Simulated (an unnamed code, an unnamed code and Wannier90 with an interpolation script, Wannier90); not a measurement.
## G0W0 band structure of AlN (P6_3mc)

G0W0 gives levels on a mesh alone; what do the bands of AlN (P6_3mc) look like between the points?

Main program and level: unnamed code; LDA, Wannier functions and G0W0, plane waves, PAW.

The database entry behind the starting cell differs from later determinations by our own check (inner coordinate u about 0.002 short), so it need not match the best structure at ambient conditions.

### Step 1. The structure

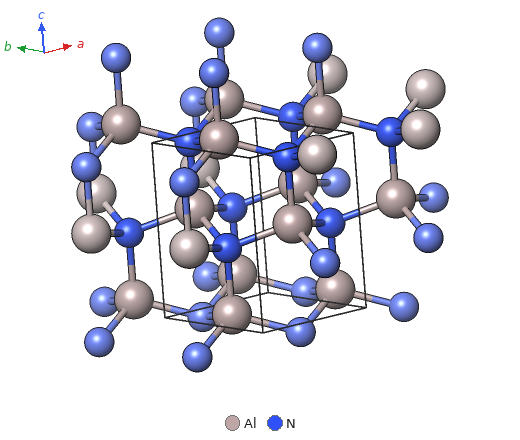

Start, viewed from a free direction; aluminium light grey, nitrogen blue. 2×2×1 cells are drawn. Some periodic images of atoms are drawn too.

The cell and positions come from the Crystallography Open Database and are kept as given unless a step says otherwise. The default PAW set here is soft_2. Its files were made with PBE.

### Step 2. LDA bands

The cheap functional maps the bands first; the places of the edges decide which points the dearer methods must see.

This step: DFT, LDA, plane waves, PAW.

Input file input.yaml:

```yaml
crystal:
  lattice:
    - [3.113, 0.0, 0.0]
    - [-1.5565, 2.69593708, 0.0]
    - [0.0, 0.0, 4.981]
  atoms:
    - { symbol: Al, position: [0.33333333, 0.66666667, 0.0] }
    - { symbol: Al, position: [0.66666667, 0.33333333, 0.5] }
    - { symbol: "N", position: [0.33333333, 0.66666667, 0.38] }
    - { symbol: "N", position: [0.66666667, 0.33333333, 0.88] }
kpoints:
  mp_grid: { grid: [9, 9, 4] }
  band_path:
    path:
      - [[0.0, 0.0, 0.0], [0.5, 0.0, 0.0], [0.33333333, 0.33333333, 0.0], [0.0, 0.0, 0.0], [0.0, 0.0, 0.5], [0.5, 0.0, 0.5], [0.33333333, 0.33333333, 0.5], [0.0, 0.0, 0.5]]
      - [[0.5, 0.0, 0.5], [0.5, 0.0, 0.0]]
      - [[0.33333333, 0.33333333, 0.5], [0.33333333, 0.33333333, 0.0]]
    npoints: 10
hamiltonian:
  xc: lda
scf:
  occupations: { method: fermi_dirac, width: 0.02 }
  n_extra_bands: 30
output:
  eigenvalues: true
  fatbands: true
  write_density: true
  write_potential: true
  elf: true
  volumetric_format: npy
```

Started as:

```console
$ dft run input.yaml --threads 8 --pin off --max-ram 18432MiB --backend cpu --events-out ev --progress --plain --runs-dir out
```

Numbers of over 12 decimals in the logs are rounded to 6 here.

Log:

```text
scf.n_extra_bands = 30 over 8 filled bands (N_el = 16.0): the run solves 38 bands
Engine: dft, aarch64-unknown-linux-gnu
Pseudopotentials: kind: paw
Pseudopotential: Al, paw, valence charge 3, recommended cutoff 420 eV (normal), Al.paw
Pseudopotential: N, paw, valence charge 5, recommended cutoff 420 eV (normal), N.paw
Functional definition: SPW92
  exchange = slater_x
  correlation = pw_c
Crystal: 4 atoms, lattice volume = 41.803 Å³
Basis set: ecut = 420 eV, 809 PW (Γ)
Bands: 38, of which v1, the nominal top of the filled ones, is band 8 counted from 1 (7 counted from 0)
Symmetry: 12 space group operations
Space group: P63mc (ITA 186), of the structure as read, at distance tolerance 3.5e-5 Å
k-points: 36 of 324 (time reversal used)
Non-local potential: Al, projectors of the file, l = 0: 2, l = 1: 2, l = 2: 1
Non-local potential: N, projectors of the file, l = 0: 2, l = 1: 2, l = 2: 1
PAW form: soft (Blöchl's): semilocal exchange-correlation on the pseudo side does not see the compensation charge
PAW frozen core: Al, regenerated for the run's functional, and the local potential with it (the file was generated under x = pbe(κ = 0.804, μ = 0.219515), c = pbe(β = 0.066725))
PAW frozen core: N, regenerated for the run's functional, and the local potential with it (the file was generated under x = pbe(κ = 0.804, μ = 0.219515), c = pbe(β = 0.066725))
PAW one-centre angular grid: Al, 110 points (default); XC on 64 Gauss nodes
PAW one-centre angular grid: N, 110 points (default); XC on 64 Gauss nodes
Initial density: superposition of atomic densities (neutral atoms: chi_scale 0, normalization atom), corrected by the library's trained network
Initial wavefunctions: pseudopotential atomic-orbital guess
Functional: x = slater, c = lda
SCF iter   1: F=—  HF=-1779.711852 eV  |F-HF|=—  |Δ(HF+E_count)|=         —  Δρ=9.32e-3  dr2=4.18e-2  ethr=1.77e-3  ⟨swp⟩=5.7  Hψ=6659  notcnv=0  defer=267
preconditioner: auto → none  [insulator: Δε(μ)=4.162 eV  Ē_g=27.644 eV  σ=0.020 eV  W_gap=1.00  n_scr=2 (ndim 8)  ℏωp=23.0 eV  f_vac=0.000  D(μ)=0.00/eV (n_scr^D=0)  ε∞_Penn≈1.7]
SCF iter   2: F=—  HF=-1779.701284 eV  |F-HF|=—  |Δ(HF+E_count)|=   1.06e-2  Δρ=4.05e-3  dr2=7.80e-3  ethr=2.61e-4  ⟨swp⟩=1.3  Hψ=1672  notcnv=0  defer=562
SCF iter   3: F=—  HF=-1779.698818 eV  |F-HF|=—  |Δ(HF+E_count)|=   2.47e-3  Δρ=2.72e-4  dr2=1.56e-5  ethr=4.87e-5  ⟨swp⟩=2.8  Hψ=1028  notcnv=0  defer=822
SCF iter   4: F=—  HF=-1779.698816 eV  |F-HF|=—  |Δ(HF+E_count)|=   2.53e-6  Δρ=1.38e-5  dr2=2.68e-8  ethr=9.76e-8  ⟨swp⟩=2.1  Hψ=661  notcnv=0  defer=822
iter 5 did not close the SCF: its close was put off for the readings that it lacked (scf_convergence_deferred on its scf_iter line)
SCF iter   5: F=-1779.698816 eV  HF=-1779.698816 eV  |F-HF|=5.43e-10  |Δ(HF+E_count)|=   3.24e-9  Δρ=2.88e-6  dr2=1.63e-9  ethr=1.67e-10  ⟨swp⟩=2.0  Hψ=792  notcnv=0  defer=822
SCF iter   6: F=-1779.698816 eV  HF=-1779.698816 eV  |F-HF|=6.48e-11  |Δ(HF+E_count)|=  1.50e-10  Δρ=5.81e-7  dr2=9.43e-11  ethr=1.02e-11  ⟨swp⟩=7.5  Hψ=8191  notcnv=0
SCF 1 converged in 6 iterations: F = -1779.698816 eV  dr2 = 9.43e-11
[...]
NSCF: frozen V_eff on 93 k-points
SCF converged after 6 iterations
Free energy (F): -1779.698816 eV
Harris-Foulkes:  -1779.698816 eV  (|F-HF|=6.48e-11)
Internal energy: -1779.698816 eV  (E = F + TS)
E sigma→0 (E₀):  -1779.698816 eV
Fermi energy:    8.943186 eV
--- Per-component energies (eV) ---
  E_band       = 26.247888
  E_kinetic    = 317.466500
  E_local      = -449.498973  (includes V_loc(G=0)·N_el)
  E_nonlocal   = 114.807156
  E_hartree    = 153.837617
  E_xc         = -201.051880
  E_vxc        = -215.004675  (∫ρ·V_xc dr)
  E_paw        = -1123.867668  (= ΣΔE_a)
  E_vpaw       = -49.197516  (= ΣTr[D̂ρ^β])
  E_aug_tail   = 0.000181  (compensation charges beyond the density's cutoff)
  E_ewald      = -591.663271
  E_core_change = 0.271521  (= ΣΔE_core)
  E_smearing   = -0.000000  (= −TS)
  E_closure    = 0.000000  (closes the sum)
  Σ components = -1779.698816   (vs F -1779.698816, Δ=0.00e0)
--- Band table (eV; the first three rows and the last of 36) ---
  k-point 0: bands = [... 4 lower, 5.9892, 6.6438, 6.6438, 6.8221, 11.0611, 13.3785, 17.2992, 17.7988, ... 26 higher]
  k-point 1: bands = [... 4 lower, 6.0803, 6.0803, 6.5429, 6.5429, 11.9913, 13.5106, 16.9639, 17.7703, ... 26 higher]
  k-point 2: bands = [... 4 lower, 6.3066, 6.3066, 6.3066, 6.3066, 13.2437, 13.2437, 16.9974, 16.9974, ... 26 higher]
  k-point 35: bands = [... 4 lower, 2.9623, 2.9623, 6.0367, 6.0367, 14.1282, 14.1282, 14.5694, 14.5694, ... 26 higher]
```

Elapsed: 2.2 s, on 8 threads of Arm Neoverse V1, shared host; peak memory 0.39 GiB; 16 s of CPU time.

Numbers from this step:

| Property | Result |
| --- | --- |
| filled bands | 8 |
| gap | 4.239 eV |
| valence top at | Γ |
| conduction bottom at | Γ |
| least direct gap | 4.239 eV |

The gap is direct, at Γ.

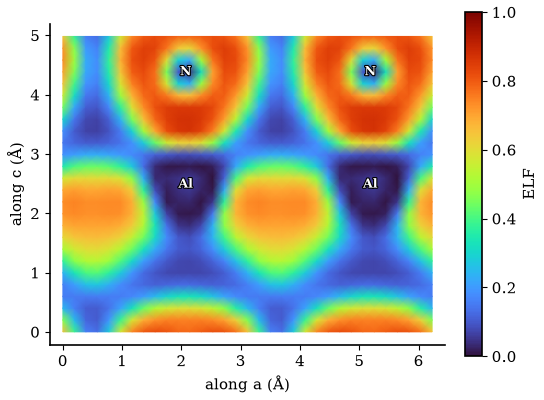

ELF in the ac plane at fractional y = 0.333, with atoms of Al and N within 0.2 Å of it. It is the smooth field of the valence electrons, not physical close to the nuclei.

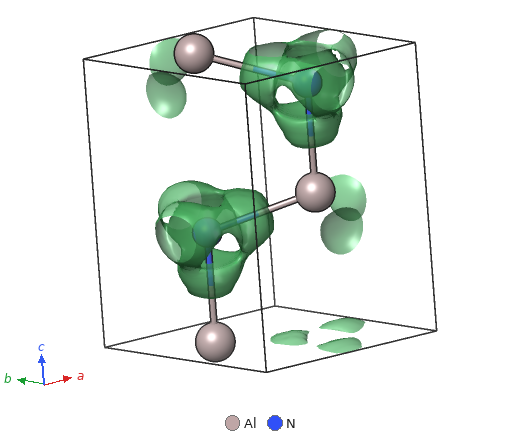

Surface of ELF = 0.81.

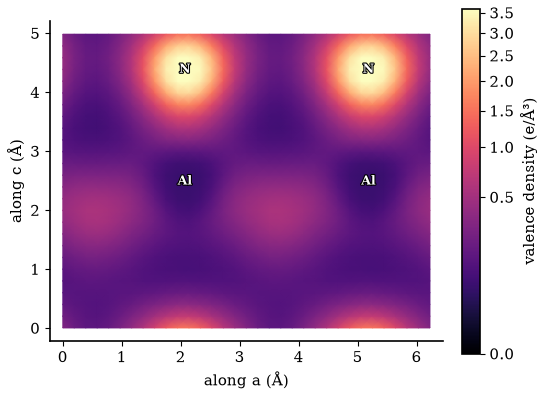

Valence density in the ac plane at fractional y = 0.333, with atoms of Al and N within 0.2 Å of it. It is the smooth field of the valence electrons, not physical close to the nuclei. The colour scale is stretched toward low values.

### Step 3. Overlaps and projections on 9×9×4

This step: overlaps and projections of LDA states for Wannier90, plane waves, PAW.

input.yaml, the sections that differ from step 2:

```yaml
kpoints:
  mp_grid: { grid: [9, 9, 4] }
scf:
  occupations: { method: fixed }
  n_extra_bands: 30
output:
  wannier:
    kmesh: [9, 9, 4]
    projections:
      - { species: Al, l: s, shell: 3 }
      - { species: Al, l: p, shell: 3 }
      - { species: "N", l: p, shell: 2 }
    minimise: false
    seedname: w
    disentanglement: { window: [0.66, 23.61], frozen_window: [0.66, 14.06] }
# crystal, hamiltonian: as in step 2
```

Log:

```text
[...]
Crystal: 4 atoms, lattice volume = 41.803 Å³
Basis set: ecut = 420 eV, 809 PW (Γ)
Bands: 38, of which v1, the nominal top of the filled ones, is band 8 counted from 1 (7 counted from 0)
Symmetry: 12 space group operations
[...]
k-points: 36 of 324 (time reversal used)
[...]
--- Band table (eV; the first three rows and the last of 36) ---
  k-point 0: bands = [... 4 lower, 5.9892, 6.6438, 6.6438, 6.8221, 11.0611, 13.3785, 17.2992, 17.7988, ... 26 higher]
  k-point 1: bands = [... 4 lower, 6.0803, 6.0803, 6.5429, 6.5429, 11.9913, 13.5106, 16.9639, 17.7703, ... 26 higher]
  k-point 2: bands = [... 4 lower, 6.3066, 6.3066, 6.3066, 6.3066, 13.2437, 13.2437, 16.9974, 16.9974, ... 26 higher]
  k-point 35: bands = [... 4 lower, 2.9623, 2.9623, 6.0367, 6.0367, 14.1282, 14.1282, 14.5694, 14.5694, ... 26 higher]
[key lines of the parts left out:]
SCF converged after 6 iterations
Free energy (F): -1779.698816 eV
Fermi energy:    6.822085 eV
```

Elapsed: 2 s, on 8 threads; peak memory 0.45 GiB; 11 s of CPU time.

(Part 1 of 3 ends here.)

[Paths, hosts, dates, memory and timing lines, banners, echoed tables and standing remarks are left out of the program output.]

[Logs are printed without paths, hosts, clocks, repeated set-up lines and the standing remarks that a program may print on its own settings, such as how far it seeks lower states.]

[Runs of the session that timed out or met a known fault of the program may be left out.]

[Hosts, paths, dates, database ids (printed as entryN), source tags and the programs' standing remarks are cut or masked in the printed files.]
